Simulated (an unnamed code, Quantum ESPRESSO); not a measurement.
# Quantum ESPRESSO and the unnamed code on the carriers of Li3SF (invented, antiperovskite type)

Aim: do two plane-wave programs agree on the gap, masses and deformation potentials of Li3SF (invented, antiperovskite type)?

Method: DFT PBEsol, scalar-relativistic, plane waves, GBRV ultrasoft pseudopotentials, in the first sound run; inputs show where later runs differ, in Quantum ESPRESSO 7.5 and the unnamed code.

### Step 1. The starting structure

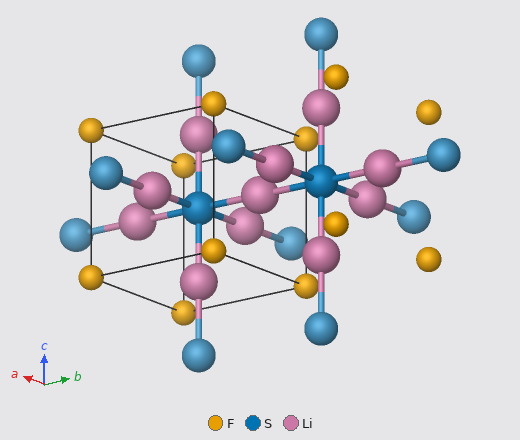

Start, viewed from a free direction; fluorine orange, sulfur blue, lithium pink. 1×2×1 cells are drawn. Some periodic images of atoms are drawn too.

### Step 2. Ground state, Quantum ESPRESSO

The self-consistent density of the unstrained cell, on which its band runs build.

The input, scf.in:

```
&control
   calculation = 'scf'
   prefix = 'x'
   outdir = './tmp'
   pseudo_dir = './pseudo'
   tprnfor = .true.
   tstress = .true.
/
&system
   ibrav = 0
   nat = 5
   ntyp = 3
   ecutwfc = 45.0
   ecutrho = 270.0
   occupations = 'fixed'
   nbnd = 13
/
&electrons
   conv_thr = 1.0d-12
   mixing_beta = 0.7
   electron_maxstep = 100
/
ATOMIC_SPECIES
 F      18.9984  F.upf
 S      32.0600  S.upf
 Li      6.9400  Li.upf
CELL_PARAMETERS angstrom
     4.463079855    0.000000000    0.000000000
     0.000000000    4.463079855    0.000000000
     0.000000000    0.000000000    4.463079855
ATOMIC_POSITIONS crystal
 F      0.000000000   0.000000000   0.000000000
 S      0.500000000   0.500000000   0.500000000
 Li     0.500000000   0.500000000   0.000000000
 Li     0.500000000   0.000000000   0.500000000
 Li     0.000000000   0.500000000   0.500000000
K_POINTS automatic
 4 4 4 0 0 0
```

On the command line:

```console
OMP_NUM_THREADS=1 mpirun -n 4 pw.x -nk 4 -in scf.in > scf.out
```

The log of the run:

```text
Program PWSCF v.7.5

     This program is part of the open-source Quantum ESPRESSO suite
     for quantum simulation of materials; please cite
         "P. Giannozzi et al., J. Phys.:Condens. Matter 21 395502 (2009);
         "P. Giannozzi et al., J. Phys.:Condens. Matter 29 465901 (2017);
         "P. Giannozzi et al., J. Chem. Phys. 152 154105 (2020);
     in publications or presentations arising from this work. More details at

     Message from routine setup:
     using ibrav=0 with symmetry is DISCOURAGED, use correct ibrav instead

     G-vector sticks info
     --------------------
     sticks:   dense  smooth     PW     G-vecs:    dense   smooth      PW
     Sum        1533    1009    301                45025    24405    3959

     Using Slab Decomposition

     bravais-lattice index     =            0
     lattice parameter (alat)  =       8.4340  a.u.
     unit-cell volume          =     599.9300 (a.u.)^3
     number of atoms/cell      =            5
     number of atomic types    =            3
     number of electrons       =        22.00
     number of Kohn-Sham states=           13
     kinetic-energy cutoff     =      45.0000  Ry
     charge density cutoff     =     270.0000  Ry
     scf convergence threshold =      1.0E-12
     mixing beta               =       0.7000
     number of iterations used =            8  plain     mixing
     Exchange-correlation= SLA  PW   PSX  PSC
                           (   1   4  10   8   0   0   0)

     celldm(1)=   8.433999  celldm(2)=   0.000000  celldm(3)=   0.000000
     celldm(4)=   0.000000  celldm(5)=   0.000000  celldm(6)=   0.000000

     crystal axes: (cart. coord. in units of alat)
               a(1) = (   1.000000   0.000000   0.000000 )
               a(2) = (   0.000000   1.000000   0.000000 )
               a(3) = (   0.000000   0.000000   1.000000 )

     reciprocal axes: (cart. coord. in units 2 pi/alat)
               b(1) = (  1.000000  0.000000  0.000000 )
               b(2) = (  0.000000  1.000000  0.000000 )
               b(3) = (  0.000000  0.000000  1.000000 )

     PseudoPot. # 1 for F  read from file:
     ./pseudo/F.upf
     Pseudo is Ultrasoft, Zval =  7.0
     Using radial grid of  799 points,  4 beta functions with:
                l(1) =   0
                l(2) =   0
                l(3) =   1
                l(4) =   1
     Q(r) pseudized with  8 coefficients,  rinner =    0.950   0.950   0.950

     PseudoPot. # 2 for S  read from file:
     ./pseudo/S.upf
     Pseudo is Ultrasoft + core correction, Zval =  6.0
     Using radial grid of  907 points,  6 beta functions with:
                l(1) =   0
                l(2) =   0
                l(3) =   1
                l(4) =   1
                l(5) =   2
                l(6) =   2
     Q(r) pseudized with  8 coefficients,  rinner =    1.300   1.300   1.300
                                                       1.300   1.300

     PseudoPot. # 3 for Li read from file:
     ./pseudo/Li.upf
     Pseudo is Ultrasoft, Zval =  3.0
     Using radial grid of  751 points,  5 beta functions with:
                l(1) =   0
                l(2) =   0
                l(3) =   0
                l(4) =   1
                l(5) =   1
     Q(r) pseudized with 10 coefficients,  rinner =    1.150   1.150   1.150

     atomic species   valence    mass     pseudopotential
     F                 7.00    18.99840     F ( 1.00)
     S                 6.00    32.06000     S ( 1.00)
     Li                3.00     6.94000     Li( 1.00)

     48 Sym. Ops., with inversion, found

   Cartesian axes

     site n.     atom                  positions (alat units)
         1        F      tau(   1) = (   0.0000000   0.0000000   0.0000000  )
         2        S      tau(   2) = (   0.5000000   0.5000000   0.5000000  )
         3        Li     tau(   3) = (   0.5000000   0.5000000   0.0000000  )
         4        Li     tau(   4) = (   0.5000000   0.0000000   0.5000000  )
         5        Li     tau(   5) = (   0.0000000   0.5000000   0.5000000  )

     number of k points=    10
                       cart. coord. in units 2pi/alat
        k(    1) = (   0.0000000   0.0000000   0.0000000), wk =   0.0312500
        k(    2) = (   0.0000000   0.0000000   0.2500000), wk =   0.1875000
        k(    3) = (   0.0000000   0.0000000  -0.5000000), wk =   0.0937500
        k(    4) = (   0.0000000   0.2500000   0.2500000), wk =   0.3750000
        k(    5) = (   0.0000000   0.2500000  -0.5000000), wk =   0.3750000
        k(    6) = (   0.0000000  -0.5000000  -0.5000000), wk =   0.0937500
        k(    7) = (   0.2500000   0.2500000   0.2500000), wk =   0.2500000
        k(    8) = (   0.2500000   0.2500000  -0.5000000), wk =   0.3750000
        k(    9) = (   0.2500000  -0.5000000  -0.5000000), wk =   0.1875000
        k(   10) = (  -0.5000000  -0.5000000  -0.5000000), wk =   0.0312500

     Dense  grid:    45025 G-vectors     FFT dimensions: (  45,  45,  45)

     Smooth grid:    24405 G-vectors     FFT dimensions: (  40,  40,  40)

     Initial potential from superposition of free atoms

     starting charge      20.6475, renormalised to      22.0000
     Starting wfcs are   23 randomized atomic wfcs

     per-process dynamical memory:    42.1 Mb

     Self-consistent Calculation

     iteration #  1     ecut=    45.00 Ry     beta= 0.70
     Davidson diagonalization with overlap
     ethr =  1.00E-02,  avg # of iterations =  2.2

     total energy              =    -115.60051146 Ry
     estimated scf accuracy    <       0.72635409 Ry

     iteration #  2     ecut=    45.00 Ry     beta= 0.70
     Davidson diagonalization with overlap
     ethr =  3.30E-03,  avg # of iterations =  2.7

     total energy              =    -115.86256264 Ry
     estimated scf accuracy    <       1.24612279 Ry

     iteration #  3     ecut=    45.00 Ry     beta= 0.70
     Davidson diagonalization with overlap
     ethr =  3.30E-03,  avg # of iterations =  2.0

     total energy              =    -115.98872815 Ry
     estimated scf accuracy    <       0.06223801 Ry

     iteration #  4     ecut=    45.00 Ry     beta= 0.70
     Davidson diagonalization with overlap
     ethr =  2.83E-04,  avg # of iterations =  3.8

     total energy              =    -116.01244371 Ry
     estimated scf accuracy    <       0.00865825 Ry

     iteration #  5     ecut=    45.00 Ry     beta= 0.70
     Davidson diagonalization with overlap
     ethr =  3.94E-05,  avg # of iterations =  3.4

     total energy              =    -116.01280008 Ry
     estimated scf accuracy    <       0.00121741 Ry

     iteration #  6     ecut=    45.00 Ry     beta= 0.70
     Davidson diagonalization with overlap
     ethr =  5.53E-06,  avg # of iterations =  4.0

     total energy              =    -116.01335716 Ry
     estimated scf accuracy    <       0.00021087 Ry

     iteration #  7     ecut=    45.00 Ry     beta= 0.70
     Davidson diagonalization with overlap
     ethr =  9.59E-07,  avg # of iterations =  2.0

     total energy              =    -116.01333896 Ry
     estimated scf accuracy    <       0.00007118 Ry

     iteration #  8     ecut=    45.00 Ry     beta= 0.70
     Davidson diagonalization with overlap
     ethr =  3.24E-07,  avg # of iterations =  3.0

     total energy              =    -116.01336580 Ry
     estimated scf accuracy    <       0.00000633 Ry

     iteration #  9     ecut=    45.00 Ry     beta= 0.70
     Davidson diagonalization with overlap
     ethr =  2.88E-08,  avg # of iterations =  4.4

     total energy              =    -116.01336633 Ry
     estimated scf accuracy    <       0.00000247 Ry

     iteration # 10     ecut=    45.00 Ry     beta= 0.70
     Davidson diagonalization with overlap
     ethr =  1.12E-08,  avg # of iterations =  2.8

     total energy              =    -116.01336727 Ry
     estimated scf accuracy    <       0.00000086 Ry

     iteration # 11     ecut=    45.00 Ry     beta= 0.70
     Davidson diagonalization with overlap
     ethr =  3.89E-09,  avg # of iterations =  2.0

     total energy              =    -116.01336732 Ry
     estimated scf accuracy    <       0.00000008 Ry

     iteration # 12     ecut=    45.00 Ry     beta= 0.70
     Davidson diagonalization with overlap
     ethr =  3.70E-10,  avg # of iterations =  4.0

     total energy              =    -116.01336735 Ry
     estimated scf accuracy    <       0.00000002 Ry

     iteration # 13     ecut=    45.00 Ry     beta= 0.70
     Davidson diagonalization with overlap
     ethr =  1.08E-10,  avg # of iterations =  2.2

     total energy              =    -116.01336736 Ry
     estimated scf accuracy    <          2.2E-11 Ry

     iteration # 14     ecut=    45.00 Ry     beta= 0.70
     Davidson diagonalization with overlap
     ethr =  1.00E-13,  avg # of iterations = 10.4

     total energy              =    -116.01336736 Ry
     estimated scf accuracy    <          8.9E-11 Ry

     iteration # 15     ecut=    45.00 Ry     beta= 0.70
     Davidson diagonalization with overlap
     ethr =  1.00E-13,  avg # of iterations =  2.0

     total energy              =    -116.01336736 Ry
     estimated scf accuracy    <          4.9E-11 Ry

     iteration # 16     ecut=    45.00 Ry     beta= 0.70
     Davidson diagonalization with overlap
     ethr =  1.00E-13,  avg # of iterations =  2.9

     total energy              =    -116.01336736 Ry
     estimated scf accuracy    <          2.7E-12 Ry

     iteration # 17     ecut=    45.00 Ry     beta= 0.70
     Davidson diagonalization with overlap
     ethr =  1.00E-13,  avg # of iterations =  1.0

     End of self-consistent calculation

          k = 0.0000 0.0000 0.0000 (  3071 PWs)   bands (ev):

   -43.8592 -43.8427 -43.8427 -19.1033 -10.7067  -1.8560  -1.8560  -1.8560
    -0.6394  -0.6394  -0.6394   3.4432   7.2851

          k = 0.0000 0.0000 0.2500 (  3054 PWs)   bands (ev):

   -43.8570 -43.8447 -43.8427 -19.1014 -10.7355  -1.8222  -1.7154  -1.7154
    -0.8731  -0.7305  -0.7305   4.2620   6.9698

          k = 0.0000 0.0000-0.5000 (  3026 PWs)   bands (ev):

   -43.8537 -43.8480 -43.8427 -19.0995 -10.7639  -1.7754  -1.5281  -1.5281
    -1.0881  -0.8684  -0.8684   5.8617   5.9450

          k = 0.0000 0.2500 0.2500 (  3031 PWs)   bands (ev):

   -43.8551 -43.8453 -43.8439 -19.0996 -10.7627  -1.8971  -1.6889  -1.5998
    -0.9504  -0.7753  -0.5686   4.5814   6.1931

          k = 0.0000 0.2500-0.5000 (  3040 PWs)   bands (ev):

   -43.8520 -43.8480 -43.8442 -19.0977 -10.7896  -1.8768  -1.8165  -1.4569
    -0.8457  -0.7003  -0.6732   4.5659   6.3580

          k = 0.0000-0.5000-0.5000 (  3048 PWs)   bands (ev):

   -43.8482 -43.8479 -43.8479 -19.0958 -10.8151  -1.9667  -1.9667  -1.3822
    -0.8227  -0.4545  -0.4545   3.6861   7.5856

          k = 0.2500 0.2500 0.2500 (  3058 PWs)   bands (ev):

   -43.8536 -43.8453 -43.8453 -19.0977 -10.7900  -1.7398  -1.7088  -1.7088
    -0.7711  -0.7191  -0.7191   4.7901   5.9898

          k = 0.2500 0.2500-0.5000 (  3078 PWs)   bands (ev):

   -43.8508 -43.8480 -43.8453 -19.0958 -10.8171  -1.7951  -1.7839  -1.3873
    -1.0047  -0.6725  -0.5994   4.6673   5.3492

          k = 0.2500-0.5000-0.5000 (  3072 PWs)   bands (ev):

   -43.8480 -43.8479 -43.8479 -19.0939 -10.8442  -1.7450  -1.7450  -1.3129
    -0.9927  -0.6572  -0.6572   4.1825   5.4173

          k =-0.5000-0.5000-0.5000 (  3112 PWs)   bands (ev):

   -43.8479 -43.8479 -43.8479 -19.0920 -10.8730  -1.2442  -1.2442  -1.2442
    -1.1441  -1.1441  -1.1441   4.7468   4.7468

     highest occupied, lowest unoccupied level (ev):    -0.4545    3.4432

!    total energy              =    -116.01336736 Ry
     estimated scf accuracy    <          1.5E-13 Ry

     The total energy is the sum of the following terms:
     one-electron contribution =     -64.53928462 Ry
     hartree contribution      =      35.46716545 Ry
     xc contribution           =     -27.61535455 Ry
     ewald contribution        =     -59.32589364 Ry

     convergence has been achieved in  17 iterations

     Forces acting on atoms (cartesian axes, Ry/au):

     atom    1 type  1   force =     0.00000000    0.00000000    0.00000000
     atom    2 type  2   force =     0.00000000    0.00000000    0.00000000
     atom    3 type  3   force =     0.00000000    0.00000000    0.00000000
     atom    4 type  3   force =     0.00000000    0.00000000    0.00000000
     atom    5 type  3   force =     0.00000000    0.00000000    0.00000000

     Total force =     0.000000     Total SCF correction =     0.000000

     Computing stress (Cartesian axis) and pressure

          total   stress  (Ry/bohr**3)                   (kbar)     P=       -0.08
  -0.00000054   0.00000000   0.00000000           -0.08        0.00        0.00
   0.00000000  -0.00000054   0.00000000            0.00       -0.08        0.00
   0.00000000   0.00000000  -0.00000054            0.00        0.00       -0.08

     Writing all to output data dir ./tmp/x.save/ :
     XML data file, charge density, pseudopotentials, collected wavefunctions

   JOB DONE.
```

Run time: 6 s. Hardware: 4 MPI ranks of Intel Xeon Platinum 8559C (Emerald Rapids), shared host; peak memory 0.11 GiB; 23 s of CPU time.

A gap read on the k-mesh alone can miss the band edges.

This step gave:

| Property | Result |
| --- | --- |
| free energy | -1578.4423 eV |
| energy per atom | -315.6885 eV |
| volume per atom | 17.78 Å³ |
| pressure | -0.008 GPa |
| gap on the ground-state mesh | 3.898 eV |

At this level the gap is 3.90 eV on the k-mesh of the self-consistent run, which can miss the band edges.

(Part 1 of 5 ends here.)

[Launcher and loader lines and one remark on files are left out of these logs.]

[Logs are printed without paths, hosts, clocks, repeated set-up lines and the standing remarks that a program may print on its own settings, such as how far it seeks lower states.]

[Hosts, paths, dates, database ids (printed as entryN), source tags and the programs' standing remarks are cut or masked in the printed files.]
